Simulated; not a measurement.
# Run report: TiH5ClO3, molecular dynamics (part 1 of 3)

System: TiH5ClO3.
Method: RKS B3LYP-D4/def2-SVP.

It belongs to a series of runs on one base structure; here: dynamics from the highest image of the converged band. Figures and captions count atoms from 1; the log counts them from 0 in places.

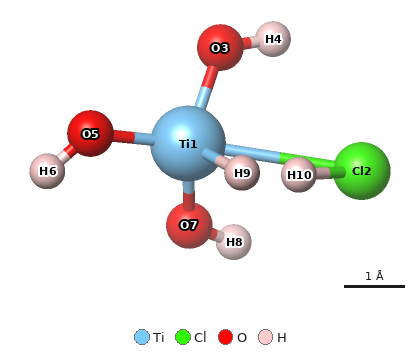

The starting structure (ball-and-stick view, seen at a tilt; atoms are numbered from 1 in the order of the input). Sticks mark near contacts. Bond lengths as drawn: Cl–H 1.50 Å, Cl–Ti 2.96 Å, H–O 0.97 Å, H–Ti 1.80 Å and O–Ti 1.77 to 1.78 Å.

Input
```yaml
crystal:
  periodic: [false, false, false]
  atoms:
    - { symbol: Ti, position_ang: [-0.068217, 0.295347, -0.254757] }
    - { symbol: Cl, position_ang: [1.325612, -0.535069, 2.21645] }
    - { symbol: O, position_ang: [1.506189, -0.179167, -0.933768] }
    - { symbol: H, position_ang: [2.128661, -0.732139, -0.436287] }
    - { symbol: O, position_ang: [-0.884329, 1.317368, -1.447957] }
    - { symbol: H, position_ang: [-1.82273, 1.490074, -1.602156] }
    - { symbol: O, position_ang: [-1.216426, -0.930588, 0.323639] }
    - { symbol: H, position_ang: [-1.023318, -1.6615, 0.928143] }
    - { symbol: H, position_ang: [0.188909, 1.475484, 1.085211] }
    - { symbol: H, position_ang: [0.704051, 0.72319, 1.700884] }
basis:
  gaussian: { orbitals: def2-SVP }
hamiltonian:
  xc: b3lyp
  dispersion: d4
md:
  timestep: 0.5
  n_steps: 200
  ensemble: nve
  temperature: 100.0
  initial_velocities: maxwell_boltzmann
  seed: 8996
```

Machine: 4 threads of Arm Neoverse V1, 24 GiB of memory available, shared host.

Command:
```bash
dft run input.yaml --threads 4 --pin off --max-ram 5120MiB --backend cpu --events-out ev --progress --plain --runs-dir out
```

Log
```
Engine: dft, aarch64-unknown-linux-gnu
Functional definition: B3LYP
  parameter a0 = 0.2
  parameter ax = 0.72
  parameter ac = 0.81
  exchange = (1 - a0 - ax)*slater_x + ax*b88_x + a0*exact_x
  correlation = (1 - ac)*vwn_rpa_c + ac*lyp_c
1275 factors; integrals over basis functions are off by at most 2.6e-4 eV
mean field evaluation 1: about -41836.8708 eV, gradient 9.6e1 eV
mean field evaluation 2: about -41452.5580 eV, gradient 4.5e2 eV
mean field evaluation 4: about -41850.7667 eV, gradient 3.7e1 eV
mean field evaluation 8: about -41853.7278 eV, gradient 2.0e-1 eV
mean field evaluation 16: about -41853.7558 eV, gradient 6.1e-4 eV
mean field -41853.75584422 eV, -1538.0971577805 hartree, gradient 4.0e-5 eV, S^2 0.000000; 0 other end points of the search recorded, 0 dependent functions left out
the calculation of the forces begins
reference -41853.75619066 eV, -1538.0971705119 hartree; 34, 34 occupied and 82, 82 virtual orbitals, 1275 factors
md step     0: t =     0.00 fs  T =   100.0 K  F+E_penalty+E_count = -41854.13531268 eV  E_kin = 0.103408 eV  conserved = -41854.03190469 eV  (32 SCF iters)
these checks for a lower state are left out or cut short: starts, cluster_reference, orbital_swaps, neighbouring_geometries, increment
1275 factors; integrals over basis functions are off by at most 2.7e-4 eV
mean field -41853.75291558 eV, -1538.0970501550 hartree, gradient 1.3e-5 eV, S^2 0.000000; 0 other end points of the search recorded, 0 dependent functions left out
the calculation of the forces begins
reference -41853.75326198 eV, -1538.0970628849 hartree; 34, 34 occupied and 82, 82 virtual orbitals, 1275 factors
md step     1: t =     0.50 fs  T =    97.2 K  F+E_penalty+E_count = -41854.13235238 eV  E_kin = 0.100509 eV  conserved = -41854.03184386 eV  (36 SCF iters, 3 dispersion substeps)
[... from here on the SCF iterations and repeated set-up lines of each step are left out, up to the last step ...]
md step     2: t =     1.00 fs  T =    90.0 K  F+E_penalty+E_count = -41854.12473118 eV  E_kin = 0.093101 eV  conserved = -41854.03163008 eV  (36 SCF iters, 3 dispersion substeps)
md step     3: t =     1.50 fs  T =    81.7 K  F+E_penalty+E_count = -41854.11582416 eV  E_kin = 0.084451 eV  conserved = -41854.03137269 eV  (36 SCF iters, 3 dispersion substeps)
md step     4: t =     2.00 fs  T =    75.8 K  F+E_penalty+E_count = -41854.10960573 eV  E_kin = 0.078376 eV  conserved = -41854.03123018 eV  (29 SCF iters, 3 dispersion substeps)
md step     5: t =     2.50 fs  T =    74.4 K  F+E_penalty+E_count = -41854.10826803 eV  E_kin = 0.076974 eV  conserved = -41854.03129398 eV  (29 SCF iters, 3 dispersion substeps)
md step     6: t =     3.00 fs  T =    76.7 K  F+E_penalty+E_count = -41854.11085959 eV  E_kin = 0.079346 eV  conserved = -41854.03151379 eV  (36 SCF iters, 3 dispersion substeps)
md step     7: t =     3.50 fs  T =    79.6 K  F+E_penalty+E_count = -41854.11402653 eV  E_kin = 0.082286 eV  conserved = -41854.03174086 eV  (36 SCF iters, 3 dispersion substeps)
md step     8: t =     4.00 fs  T =    79.7 K  F+E_penalty+E_count = -41854.11423754 eV  E_kin = 0.082395 eV  conserved = -41854.03184263 eV  (36 SCF iters, 3 dispersion substeps)
md step     9: t =     4.50 fs  T =    75.5 K  F+E_penalty+E_count = -41854.10982030 eV  E_kin = 0.078040 eV  conserved = -41854.03178031 eV  (36 SCF iters, 3 dispersion substeps)
md step    10: t =     5.00 fs  T =    67.7 K  F+E_penalty+E_count = -41854.10162744 eV  E_kin = 0.070025 eV  conserved = -41854.03160206 eV  (36 SCF iters, 3 dispersion substeps)
md step    11: t =     5.50 fs  T =    58.9 K  F+E_penalty+E_count = -41854.09234204 eV  E_kin = 0.060944 eV  conserved = -41854.03139846 eV  (36 SCF iters, 3 dispersion substeps)
md step    12: t =     6.00 fs  T =    52.1 K  F+E_penalty+E_count = -41854.08510842 eV  E_kin = 0.053857 eV  conserved = -41854.03125165 eV  (29 SCF iters, 3 dispersion substeps)
md step    13: t =     6.50 fs  T =    49.3 K  F+E_penalty+E_count = -41854.08221490 eV  E_kin = 0.051000 eV  conserved = -41854.03121510 eV  (29 SCF iters, 3 dispersion substeps)
md step    14: t =     7.00 fs  T =    51.2 K  F+E_penalty+E_count = -41854.08422943 eV  E_kin = 0.052927 eV  conserved = -41854.03130243 eV  (29 SCF iters, 3 dispersion substeps)
md step    15: t =     7.50 fs  T =    56.4 K  F+E_penalty+E_count = -41854.08977513 eV  E_kin = 0.058289 eV  conserved = -41854.03148575 eV  (36 SCF iters, 3 dispersion substeps)
md step    16: t =     8.00 fs  T =    62.2 K  F+E_penalty+E_count = -41854.09599400 eV  E_kin = 0.064297 eV  conserved = -41854.03169675 eV  (36 SCF iters, 3 dispersion substeps)
md step    17: t =     8.50 fs  T =    65.6 K  F+E_penalty+E_count = -41854.09964939 eV  E_kin = 0.067809 eV  conserved = -41854.03184087 eV  (35 SCF iters, 3 dispersion substeps)
md step    18: t =     9.00 fs  T =    64.6 K  F+E_penalty+E_count = -41854.09860654 eV  E_kin = 0.066772 eV  conserved = -41854.03183423 eV  (32 SCF iters, 3 dispersion substeps)
md step    19: t =     9.50 fs  T =    59.4 K  F+E_penalty+E_count = -41854.09309653 eV  E_kin = 0.061438 eV  conserved = -41854.03165869 eV  (36 SCF iters, 3 dispersion substeps)
md step    20: t =    10.00 fs  T =    52.7 K  F+E_penalty+E_count = -41854.08592697 eV  E_kin = 0.054528 eV  conserved = -41854.03139907 eV  (36 SCF iters, 3 dispersion substeps)
md step    21: t =    10.50 fs  T =    48.3 K  F+E_penalty+E_count = -41854.08111335 eV  E_kin = 0.049897 eV  conserved = -41854.03121605 eV  (29 SCF iters, 3 dispersion substeps)
md step    22: t =    11.00 fs  T =    48.6 K  F+E_penalty+E_count = -41854.08145090 eV  E_kin = 0.050218 eV  conserved = -41854.03123340 eV  (28 SCF iters, 3 dispersion substeps)
md step    23: t =    11.50 fs  T =    53.4 K  F+E_penalty+E_count = -41854.08667558 eV  E_kin = 0.055238 eV  conserved = -41854.03143788 eV  (28 SCF iters, 3 dispersion substeps)
md step    24: t =    12.00 fs  T =    59.9 K  F+E_penalty+E_count = -41854.09366066 eV  E_kin = 0.061969 eV  conserved = -41854.03169166 eV  (36 SCF iters, 3 dispersion substeps)
md step    25: t =    12.50 fs  T =    64.4 K  F+E_penalty+E_count = -41854.09846908 eV  E_kin = 0.066625 eV  conserved = -41854.03184412 eV  (36 SCF iters, 3 dispersion substeps)
md step    26: t =    13.00 fs  T =    64.6 K  F+E_penalty+E_count = -41854.09864837 eV  E_kin = 0.066819 eV  conserved = -41854.03182907 eV  (36 SCF iters, 3 dispersion substeps)
md step    27: t =    13.50 fs  T =    60.6 K  F+E_penalty+E_count = -41854.09430374 eV  E_kin = 0.062625 eV  conserved = -41854.03167918 eV  (36 SCF iters, 3 dispersion substeps)
md step    28: t =    14.00 fs  T =    54.3 K  F+E_penalty+E_count = -41854.08766780 eV  E_kin = 0.056188 eV  conserved = -41854.03147995 eV  (35 SCF iters, 3 dispersion substeps)
md step    29: t =    14.50 fs  T =    48.8 K  F+E_penalty+E_count = -41854.08180040 eV  E_kin = 0.050480 eV  conserved = -41854.03132022 eV  (29 SCF iters, 3 dispersion substeps)
md step    30: t =    15.00 fs  T =    46.3 K  F+E_penalty+E_count = -41854.07918956 eV  E_kin = 0.047928 eV  conserved = -41854.03126128 eV  (28 SCF iters, 3 dispersion substeps)
md step    31: t =    15.50 fs  T =    47.8 K  F+E_penalty+E_count = -41854.08075809 eV  E_kin = 0.049432 eV  conserved = -41854.03132566 eV  (28 SCF iters, 3 dispersion substeps)
md step    32: t =    16.00 fs  T =    52.2 K  F+E_penalty+E_count = -41854.08549644 eV  E_kin = 0.054003 eV  conserved = -41854.03149328 eV  (28 SCF iters, 3 dispersion substeps)
md step    33: t =    16.50 fs  T =    57.1 K  F+E_penalty+E_count = -41854.09079440 eV  E_kin = 0.059092 eV  conserved = -41854.03170245 eV  (36 SCF iters, 3 dispersion substeps)
md step    34: t =    17.00 fs  T =    59.5 K  F+E_penalty+E_count = -41854.09343994 eV  E_kin = 0.061579 eV  conserved = -41854.03186117 eV  (36 SCF iters, 3 dispersion substeps)
md step    35: t =    17.50 fs  T =    57.2 K  F+E_penalty+E_count = -41854.09107136 eV  E_kin = 0.059192 eV  conserved = -41854.03187888 eV  (36 SCF iters, 3 dispersion substeps)
md step    36: t =    18.00 fs  T =    50.1 K  F+E_penalty+E_count = -41854.08355156 eV  E_kin = 0.051831 eV  conserved = -41854.03172013 eV  (36 SCF iters, 3 dispersion substeps)
md step    37: t =    18.50 fs  T =    40.6 K  F+E_penalty+E_count = -41854.07344148 eV  E_kin = 0.041990 eV  conserved = -41854.03145194 eV  (29 SCF iters, 3 dispersion substeps)
md step    38: t =    19.00 fs  T =    32.6 K  F+E_penalty+E_count = -41854.06491036 eV  E_kin = 0.033681 eV  conserved = -41854.03122927 eV  (33 SCF iters, 3 dispersion substeps)
md step    39: t =    19.50 fs  T =    29.2 K  F+E_penalty+E_count = -41854.06137302 eV  E_kin = 0.030178 eV  conserved = -41854.03119488 eV  (27 SCF iters, 3 dispersion substeps)
md step    40: t =    20.00 fs  T =    30.9 K  F+E_penalty+E_count = -41854.06336146 eV  E_kin = 0.031996 eV  conserved = -41854.03136531 eV  (29 SCF iters, 3 dispersion substeps)
md step    41: t =    20.50 fs  T =    35.5 K  F+E_penalty+E_count = -41854.06827799 eV  E_kin = 0.036660 eV  conserved = -41854.03161812 eV  (28 SCF iters, 3 dispersion substeps)
md step    42: t =    21.00 fs  T =    39.1 K  F+E_penalty+E_count = -41854.07221304 eV  E_kin = 0.040419 eV  conserved = -41854.03179373 eV  (36 SCF iters, 3 dispersion substeps)
md step    43: t =    21.50 fs  T =    39.2 K  F+E_penalty+E_count = -41854.07236415 eV  E_kin = 0.040559 eV  conserved = -41854.03180538 eV  (36 SCF iters, 3 dispersion substeps)
md step    44: t =    22.00 fs  T =    35.5 K  F+E_penalty+E_count = -41854.06841892 eV  E_kin = 0.036749 eV  conserved = -41854.03166984 eV  (36 SCF iters, 3 dispersion substeps)
md step    45: t =    22.50 fs  T =    29.9 K  F+E_penalty+E_count = -41854.06237503 eV  E_kin = 0.030907 eV  conserved = -41854.03146795 eV  (28 SCF iters, 3 dispersion substeps)
md step    46: t =    23.00 fs  T =    25.2 K  F+E_penalty+E_count = -41854.05732278 eV  E_kin = 0.026031 eV  conserved = -41854.03129217 eV  (28 SCF iters, 3 dispersion substeps)
md step    47: t =    23.50 fs  T =    24.0 K  F+E_penalty+E_count = -41854.05599359 eV  E_kin = 0.024782 eV  conserved = -41854.03121160 eV  (28 SCF iters, 3 dispersion substeps)
md step    48: t =    24.00 fs  T =    27.5 K  F+E_penalty+E_count = -41854.05964665 eV  E_kin = 0.028389 eV  conserved = -41854.03125720 eV  (28 SCF iters, 3 dispersion substeps)
md step    49: t =    24.50 fs  T =    35.0 K  F+E_penalty+E_count = -41854.06756461 eV  E_kin = 0.036148 eV  conserved = -41854.03141692 eV  (29 SCF iters, 3 dispersion substeps)
md step    50: t =    25.00 fs  T =    44.1 K  F+E_penalty+E_count = -41854.07725399 eV  E_kin = 0.045618 eV  conserved = -41854.03163556 eV  (29 SCF iters, 3 dispersion substeps)
md step    51: t =    25.50 fs  T =    51.8 K  F+E_penalty+E_count = -41854.08534129 eV  E_kin = 0.053517 eV  conserved = -41854.03182381 eV  (36 SCF iters, 3 dispersion substeps)
md step    52: t =    26.00 fs  T =    55.2 K  F+E_penalty+E_count = -41854.08899125 eV  E_kin = 0.057106 eV  conserved = -41854.03188572 eV  (36 SCF iters, 3 dispersion substeps)
md step    53: t =    26.50 fs  T =    53.8 K  F+E_penalty+E_count = -41854.08737547 eV  E_kin = 0.055605 eV  conserved = -41854.03177022 eV  (36 SCF iters, 3 dispersion substeps)
md step    54: t =    27.00 fs  T =    49.2 K  F+E_penalty+E_count = -41854.08239219 eV  E_kin = 0.050868 eV  conserved = -41854.03152378 eV  (36 SCF iters, 3 dispersion substeps)
md step    55: t =    27.50 fs  T =    45.1 K  F+E_penalty+E_count = -41854.07788412 eV  E_kin = 0.046593 eV  conserved = -41854.03129075 eV  (29 SCF iters, 3 dispersion substeps)
md step    56: t =    28.00 fs  T =    44.7 K  F+E_penalty+E_count = -41854.07742518 eV  E_kin = 0.046200 eV  conserved = -41854.03122527 eV  (28 SCF iters, 3 dispersion substeps)
md step    57: t =    28.50 fs  T =    49.0 K  F+E_penalty+E_count = -41854.08201733 eV  E_kin = 0.050647 eV  conserved = -41854.03137025 eV  (28 SCF iters, 3 dispersion substeps)
md step    58: t =    29.00 fs  T =    55.9 K  F+E_penalty+E_count = -41854.08945537 eV  E_kin = 0.057834 eV  conserved = -41854.03162164 eV  (29 SCF iters, 3 dispersion substeps)
md step    59: t =    29.50 fs  T =    61.9 K  F+E_penalty+E_count = -41854.09586781 eV  E_kin = 0.064051 eV  conserved = -41854.03181713 eV  (36 SCF iters, 3 dispersion substeps)
md step    60: t =    30.00 fs  T =    64.1 K  F+E_penalty+E_count = -41854.09816430 eV  E_kin = 0.066310 eV  conserved = -41854.03185393 eV  (33 SCF iters, 3 dispersion substeps)
md step    61: t =    30.50 fs  T =    61.8 K  F+E_penalty+E_count = -41854.09565148 eV  E_kin = 0.063917 eV  conserved = -41854.03173444 eV  (36 SCF iters, 3 dispersion substeps)
md step    62: t =    31.00 fs  T =    56.6 K  F+E_penalty+E_count = -41854.09007361 eV  E_kin = 0.058539 eV  conserved = -41854.03153439 eV  (36 SCF iters, 3 dispersion substeps)
md step    63: t =    31.50 fs  T =    51.4 K  F+E_penalty+E_count = -41854.08448702 eV  E_kin = 0.053139 eV  conserved = -41854.03134793 eV  (28 SCF iters, 3 dispersion substeps)
md step    64: t =    32.00 fs  T =    48.9 K  F+E_penalty+E_count = -41854.08178910 eV  E_kin = 0.050540 eV  conserved = -41854.03124878 eV  (28 SCF iters, 3 dispersion substeps)
md step    65: t =    32.50 fs  T =    50.5 K  F+E_penalty+E_count = -41854.08353156 eV  E_kin = 0.052258 eV  conserved = -41854.03127360 eV  (26 SCF iters, 3 dispersion substeps)
md step    66: t =    33.00 fs  T =    56.0 K  F+E_penalty+E_count = -41854.08932576 eV  E_kin = 0.057910 eV  conserved = -41854.03141538 eV  (28 SCF iters, 3 dispersion substeps)
md step    67: t =    33.50 fs  T =    63.2 K  F+E_penalty+E_count = -41854.09695133 eV  E_kin = 0.065327 eV  conserved = -41854.03162390 eV  (28 SCF iters, 3 dispersion substeps)
md step    68: t =    34.00 fs  T =    69.0 K  F+E_penalty+E_count = -41854.10316558 eV  E_kin = 0.071350 eV  conserved = -41854.03181528 eV  (36 SCF iters, 3 dispersion substeps)
md step    69: t =    34.50 fs  T =    70.8 K  F+E_penalty+E_count = -41854.10505894 eV  E_kin = 0.073167 eV  conserved = -41854.03189207 eV  (36 SCF iters, 3 dispersion substeps)
md step    70: t =    35.00 fs  T =    67.5 K  F+E_penalty+E_count = -41854.10155020 eV  E_kin = 0.069756 eV  conserved = -41854.03179380 eV  (36 SCF iters, 3 dispersion substeps)
md step    71: t =    35.50 fs  T =    60.6 K  F+E_penalty+E_count = -41854.09425972 eV  E_kin = 0.062709 eV  conserved = -41854.03155100 eV  (36 SCF iters, 3 dispersion substeps)
md step    72: t =    36.00 fs  T =    53.8 K  F+E_penalty+E_count = -41854.08697148 eV  E_kin = 0.055675 eV  conserved = -41854.03129656 eV  (28 SCF iters, 3 dispersion substeps)
md step    73: t =    36.50 fs  T =    50.7 K  F+E_penalty+E_count = -41854.08358340 eV  E_kin = 0.052392 eV  conserved = -41854.03119161 eV  (28 SCF iters, 3 dispersion substeps)
md step    74: t =    37.00 fs  T =    52.6 K  F+E_penalty+E_count = -41854.08569593 eV  E_kin = 0.054393 eV  conserved = -41854.03130260 eV  (28 SCF iters, 3 dispersion substeps)
md step    75: t =    37.50 fs  T =    58.1 K  F+E_penalty+E_count = -41854.09162529 eV  E_kin = 0.060078 eV  conserved = -41854.03154680 eV  (29 SCF iters, 3 dispersion substeps)
md step    76: t =    38.00 fs  T =    63.7 K  F+E_penalty+E_count = -41854.09762603 eV  E_kin = 0.065862 eV  conserved = -41854.03176433 eV  (36 SCF iters, 3 dispersion substeps)
md step    77: t =    38.50 fs  T =    66.2 K  F+E_penalty+E_count = -41854.10029845 eV  E_kin = 0.068463 eV  conserved = -41854.03183544 eV  (36 SCF iters, 3 dispersion substeps)
md step    78: t =    39.00 fs  T =    64.5 K  F+E_penalty+E_count = -41854.09843121 eV  E_kin = 0.066686 eV  conserved = -41854.03174508 eV  (36 SCF iters, 3 dispersion substeps)
md step    79: t =    39.50 fs  T =    59.7 K  F+E_penalty+E_count = -41854.09331742 eV  E_kin = 0.061760 eV  conserved = -41854.03155738 eV  (36 SCF iters, 3 dispersion substeps)
md step    80: t =    40.00 fs  T =    54.6 K  F+E_penalty+E_count = -41854.08781022 eV  E_kin = 0.056445 eV  conserved = -41854.03136502 eV  (29 SCF iters, 3 dispersion substeps)
md step    81: t =    40.50 fs  T =    51.9 K  F+E_penalty+E_count = -41854.08489214 eV  E_kin = 0.053647 eV  conserved = -41854.03124557 eV  (33 SCF iters, 3 dispersion substeps)
md step    82: t =    41.00 fs  T =    53.4 K  F+E_penalty+E_count = -41854.08643053 eV  E_kin = 0.055188 eV  conserved = -41854.03124283 eV  (28 SCF iters, 3 dispersion substeps)
md step    83: t =    41.50 fs  T =    59.1 K  F+E_penalty+E_count = -41854.09246365 eV  E_kin = 0.061104 eV  conserved = -41854.03135986 eV  (27 SCF iters, 3 dispersion substeps)
md step    84: t =    42.00 fs  T =    67.3 K  F+E_penalty+E_count = -41854.10115134 eV  E_kin = 0.069594 eV  conserved = -41854.03155779 eV  (29 SCF iters, 3 dispersion substeps)
md step    85: t =    42.50 fs  T =    75.1 K  F+E_penalty+E_count = -41854.10941162 eV  E_kin = 0.077651 eV  conserved = -41854.03176014 eV  (36 SCF iters, 3 dispersion substeps)
md step    86: t =    43.00 fs  T =    79.6 K  F+E_penalty+E_count = -41854.11414541 eV  E_kin = 0.082273 eV  conserved = -41854.03187208 eV  (36 SCF iters, 3 dispersion substeps)
md step    87: t =    43.50 fs  T =    79.2 K  F+E_penalty+E_count = -41854.11371142 eV  E_kin = 0.081889 eV  conserved = -41854.03182206 eV  (36 SCF iters, 3 dispersion substeps)
md step    88: t =    44.00 fs  T =    74.8 K  F+E_penalty+E_count = -41854.10898320 eV  E_kin = 0.077366 eV  conserved = -41854.03161673 eV  (36 SCF iters, 3 dispersion substeps)
md step    89: t =    44.50 fs  T =    69.4 K  F+E_penalty+E_count = -41854.10317741 eV  E_kin = 0.071811 eV  conserved = -41854.03136631 eV  (29 SCF iters, 3 dispersion substeps)
md step    90: t =    45.00 fs  T =    66.6 K  F+E_penalty+E_count = -41854.10013962 eV  E_kin = 0.068909 eV  conserved = -41854.03123034 eV  (29 SCF iters, 3 dispersion substeps)
md step    91: t =    45.50 fs  T =    68.3 K  F+E_penalty+E_count = -41854.10194002 eV  E_kin = 0.070638 eV  conserved = -41854.03130229 eV  (29 SCF iters, 3 dispersion substeps)
md step    92: t =    46.00 fs  T =    73.5 K  F+E_penalty+E_count = -41854.10748887 eV  E_kin = 0.075957 eV  conserved = -41854.03153152 eV  (29 SCF iters, 3 dispersion substeps)
md step    93: t =    46.50 fs  T =    78.8 K  F+E_penalty+E_count = -41854.11328080 eV  E_kin = 0.081513 eV  conserved = -41854.03176810 eV  (36 SCF iters, 3 dispersion substeps)
md step    94: t =    47.00 fs  T =    81.0 K  F+E_penalty+E_count = -41854.11563860 eV  E_kin = 0.083761 eV  conserved = -41854.03187807 eV  (36 SCF iters, 3 dispersion substeps)
md step    95: t =    47.50 fs  T =    78.3 K  F+E_penalty+E_count = -41854.11276931 eV  E_kin = 0.080948 eV  conserved = -41854.03182149 eV  (36 SCF iters, 3 dispersion substeps)
md step    96: t =    48.00 fs  T =    71.4 K  F+E_penalty+E_count = -41854.10544411 eV  E_kin = 0.073797 eV  conserved = -41854.03164720 eV  (35 SCF iters, 3 dispersion substeps)
md step    97: t =    48.50 fs  T =    62.7 K  F+E_penalty+E_count = -41854.09630791 eV  E_kin = 0.064865 eV  conserved = -41854.03144267 eV  (29 SCF iters, 3 dispersion substeps)
md step    98: t =    49.00 fs  T =    55.4 K  F+E_penalty+E_count = -41854.08852935 eV  E_kin = 0.057239 eV  conserved = -41854.03129032 eV  (29 SCF iters, 3 dispersion substeps)
md step    99: t =    49.50 fs  T =    51.5 K  F+E_penalty+E_count = -41854.08449125 eV  E_kin = 0.053248 eV  conserved = -41854.03124331 eV  (28 SCF iters, 3 dispersion substeps)
md step   100: t =    50.00 fs  T =    51.8 K  F+E_penalty+E_count = -41854.08493112 eV  E_kin = 0.053615 eV  conserved = -41854.03131630 eV  (28 SCF iters, 3 dispersion substeps)
```

Run time: the B3LYP-D4/def2-SVP dynamics run behind this (10 atoms in its input) needed 8.3 min on 4 threads of Arm Neoverse V1. The machine was shared, so the time is rough. The program was a development build.
